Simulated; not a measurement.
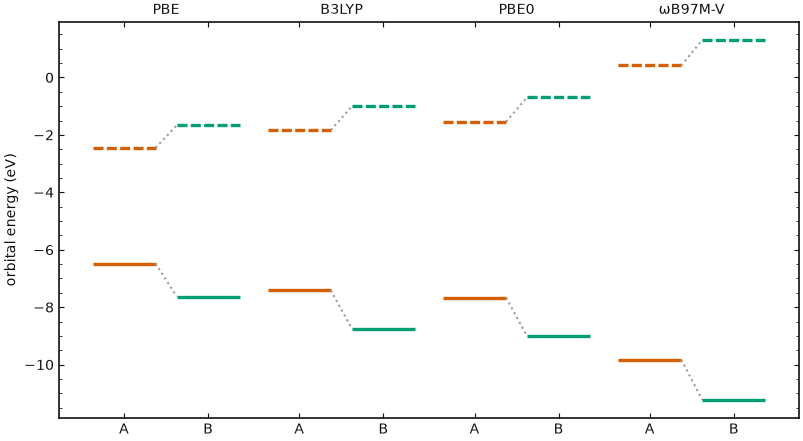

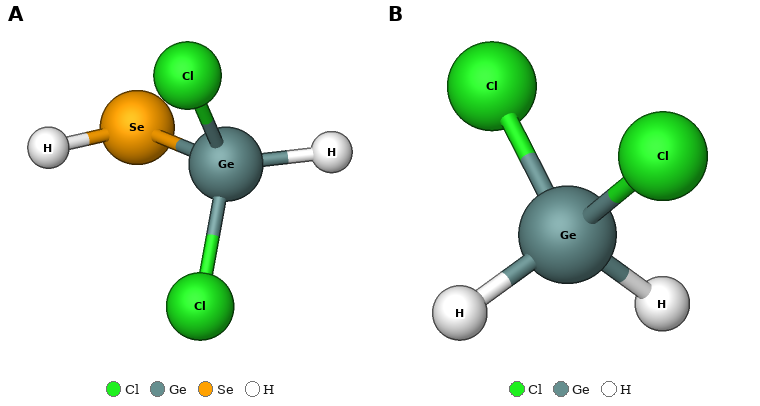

One change: A, GeH₂SeCl₂ (SMILES [Cl][GeH]([Cl])[SeH]), becomes B, GeH₂Cl₂ (SMILES [Cl][GeH2][Cl]). SeH on Ge is replaced by H. HOMO (solid) and LUMO (dashed) computed in def2-TZVPP at PBE0-D4/def2-TZVP geometries, both minima by their frequencies, gas phase. Empty levels above zero depend strongly on the basis.

What does the change do to HOMO and LUMO?

PBE: the HOMO falls by 1.15 eV, the LUMO rises by 0.77 eV, and the separation goes from 4.04 to 5.96 eV. B3LYP: the HOMO falls by 1.34 eV, the LUMO rises by 0.83 eV, and the separation goes from 5.58 to 7.75 eV. PBE0: the HOMO falls by 1.34 eV, the LUMO rises by 0.85 eV, and the separation goes from 6.13 to 8.32 eV. ωB97M-V: the HOMO falls by 1.40 eV, the LUMO rises by 0.89 eV, and the separation goes from 10.25 to 12.55 eV.

Do the functionals agree on the effect?

They agree on the direction for both levels; the HOMO shift lies between −1.40 and −1.15 eV and the LUMO shift between 0.77 and 0.89 eV, while the separations themselves differ by up to 6.6 eV between functionals.
